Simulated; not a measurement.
# Calculations on C3H7FO2

**1. Relaxation**

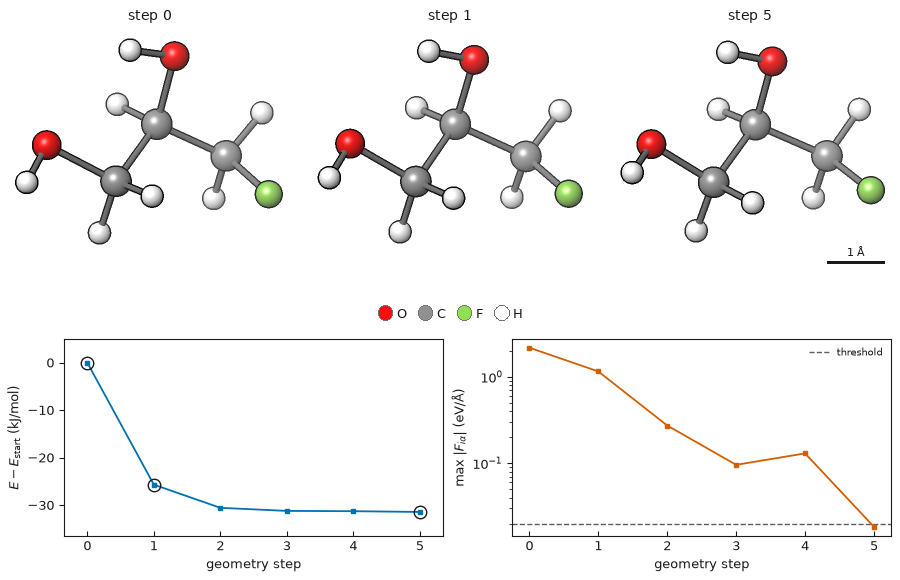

Frames of a relaxation of C$_{3}$H$_{7}$FO$_{2}$, marked on the history of the run. Style: ball-and-stick. Shown from a free direction.

The run was meant to prepare an end point of a later path (hydrogen shift) calculation, from a guessed geometry; whether the relaxed structure still is that end point isn't judged here.

Computed with RKS PBE0-D4/def2-SVP.

Input file:
```yaml
crystal:
  periodic: [false, false, false]
  atoms:
    - { symbol: O, position_ang: [-0.2032, -2.147, -0.1255] }
    - { symbol: C, position_ang: [-0.5583, -0.7897, 0.3382] }
    - { symbol: C, position_ang: [0.4962, 0.1679, -0.1778] }
    - { symbol: O, position_ang: [0.6258, 0.1413, -1.602] }
    - { symbol: C, position_ang: [0.3047, 1.5823, 0.3115] }
    - { symbol: F, position_ang: [-1.0009, 1.9585, 0.1461] }
    - { symbol: H, position_ang: [-0.9535, -2.6763, 0.1589] }
    - { symbol: H, position_ang: [-1.4983, -0.4963, -0.0661] }
    - { symbol: H, position_ang: [-0.5873, -0.7916, 1.4744] }
    - { symbol: H, position_ang: [1.5189, -0.1798, 0.1828] }
    - { symbol: H, position_ang: [0.4722, -0.8178, -1.8052] }
    - { symbol: H, position_ang: [0.9378, 2.3149, -0.2037] }
    - { symbol: H, position_ang: [0.4663, 1.6988, 1.3831] }
basis:
  gaussian: { orbitals: def2-SVP }
hamiltonian:
  xc: pbe0
  dispersion: d4
relax:
  f_tol: 0.02
  max_steps: 50
```

Command:
```bash
dft run input.yaml --threads 2 --pin off --max-ram 3072MiB --backend cpu --events-out ev --progress --plain --runs-dir out
```

Question: Describe the path.

Answer: The energy falls by 31.4 kJ/mol in 5 geometry steps. The largest force component goes from 2.2 to 0.018 eV/Å. H7 moves most after the best rigid fit: 0.24 Å. By element the largest moves are H 0.24 Å, F 0.11 Å, O 0.11 Å, C 0.07 Å. Some distances before and after: O1–C2 1.478 → 1.408 Å, C2–H8 1.064 → 1.105 Å, C3–O4 1.430 → 1.397 Å, C2–H9 1.137 → 1.108 Å. Bond angles that change, for instance: O4–C3–H10 103.2° → 110.9°, C2–O1–H7 103.0° → 109.3°, F6–C5–H13 103.3° → 108.5°. The run took 18 s on 2 threads of Intel(R) Xeon(R) Platinum 8488C (Sapphire Rapids), on a shared host, peak memory 0.3 GiB. From step 0 to 1: H7 moves most (0.10 Å), energy −25.7 kJ/mol. From step 1 to 5: H7 moves most (0.14 Å), energy −5.75 kJ/mol.

**2. Relaxation**

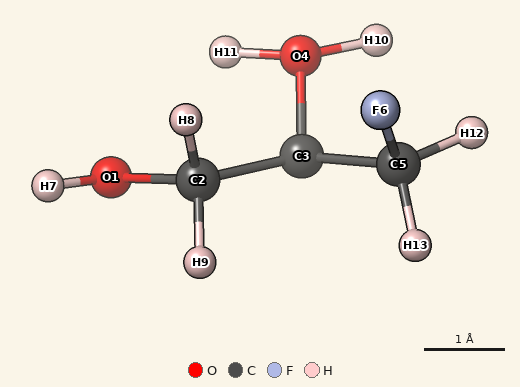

C₃H₇FO₂, before the relaxation. The picture is a ball-and-stick view, seen from a free direction.

The run was meant to prepare an end point of a later path (hydrogen shift) calculation, from a guessed geometry; whether the relaxed structure still is that end point isn't judged here.

All numbers below come from RKS PBE0-D4/def2-SVP.

The input:
```yaml
crystal:
  periodic: [false, false, false]
  atoms:
    - { symbol: O, position_ang: [-0.2032, -2.147, -0.1255] }
    - { symbol: C, position_ang: [-0.5583, -0.7897, 0.3382] }
    - { symbol: C, position_ang: [0.4962, 0.1679, -0.1778] }
    - { symbol: O, position_ang: [0.6258, 0.1413, -1.602] }
    - { symbol: C, position_ang: [0.3047, 1.5823, 0.3115] }
    - { symbol: F, position_ang: [-1.0009, 1.9585, 0.1461] }
    - { symbol: H, position_ang: [-0.9535, -2.6763, 0.1589] }
    - { symbol: H, position_ang: [-1.4983, -0.4963, -0.0661] }
    - { symbol: H, position_ang: [-0.5873, -0.7916, 1.4744] }
    - { symbol: H, position_ang: [1.13193, 0.96117, -1.82949] }
    - { symbol: H, position_ang: [0.4722, -0.8178, -1.8052] }
    - { symbol: H, position_ang: [0.9378, 2.3149, -0.2037] }
    - { symbol: H, position_ang: [0.4663, 1.6988, 1.3831] }
basis:
  gaussian: { orbitals: def2-SVP }
hamiltonian:
  xc: pbe0
  dispersion: d4
relax:
  f_tol: 0.02
  max_steps: 50
```

Launched with:
```bash
dft run input.yaml --threads 2 --pin off --max-ram 3072MiB --backend cpu --events-out ev --progress --plain --runs-dir out
```

Q: Where does the relaxation end?

A: The energy falls by 41.6 kcal/mol in 8 accepted moves (9 points after the start). The largest force component goes from 5.7 to 0.015 eV/Å. The line search rejected the trial step at point 7 of the run, counted from 0. The largest move after the best rigid fit is that of H10, 0.82 Å. Largest moves by element: H 0.82 Å, O 0.32 Å, C 0.26 Å, F 0.16 Å. Near-neighbour distances that change, for instance: C3–O4 1.430 → 1.691 Å, C2–H8 1.064 → 1.114 Å, C3–C5 1.509 → 1.461 Å, C5–F6 1.369 → 1.412 Å. Bond angles that change, for instance: H10–O4–H11 146.4° → 104.5°, C2–C3–O4 113.0° → 96.7°, C3–O4–H11 102.0° → 92.3°. Cost: 28 s on 2 threads of Intel(R) Xeon(R) Platinum 8488C (Sapphire Rapids) (shared host), peak memory 0.3 GiB.

Final geometry:

```xyz
13

O    -0.1191   -1.9234   -0.3332
C    -0.4484   -0.7330    0.4010
C     0.5838    0.2856    0.0427
O     0.4595    0.1128   -1.6349
C     0.2005    1.6629    0.3455
F    -1.1564    2.0082    0.1666
H    -0.9025   -2.4829   -0.3780
H    -1.4941   -0.4491    0.1444
H    -0.4009   -0.8957    1.4930
H     1.3953    0.1837   -1.8643
H     0.2931   -0.8737   -1.5619
H     0.7877    2.3941   -0.2341
H     0.4349    1.8167    1.4155
```

After the run, drawn alike:

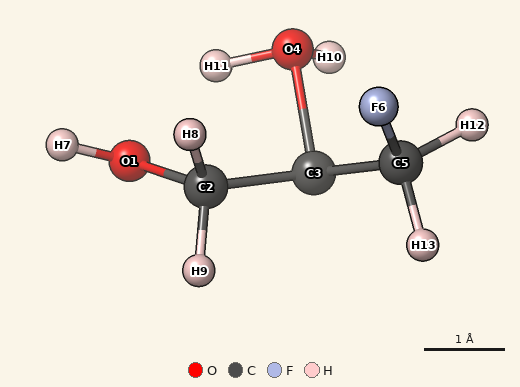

**3. Path**

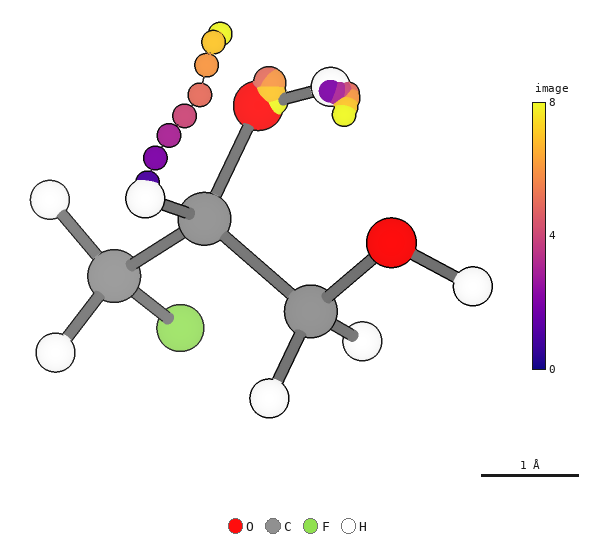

NEB run on C3H7FO2. Images are numbered from 0 (start) to 8 (end). The start is drawn whole; smaller spheres mark the moving atoms (O, H) in the later images, joined by lines and coloured by the number of the image. A ball-and-stick model, seen at a tilt.

All numbers below come from RKS PBE0-D4/def2-SVP. Settings: 7 movable images; climbing image; force threshold 0.05 eV/Å; iteration limit 60; starting path through a guess of the saddle point.

### Describe the path and its energy.

A hydrogen atom shifts from one atom to another. Breaking: C–H (1.11 → 2.07 Å). Forming: H–O (2.07 → 0.97 Å). Forward barrier 79.9 kcal/mol, backward barrier 3.8 kcal/mol, with image 5 at the top; the reaction energy is +76.0 kcal/mol. The band converged in 13 iterations, with a climbing image at the top. At the top, the vibrational analysis gives one imaginary mode (756i cm⁻¹), as a transition state must have.
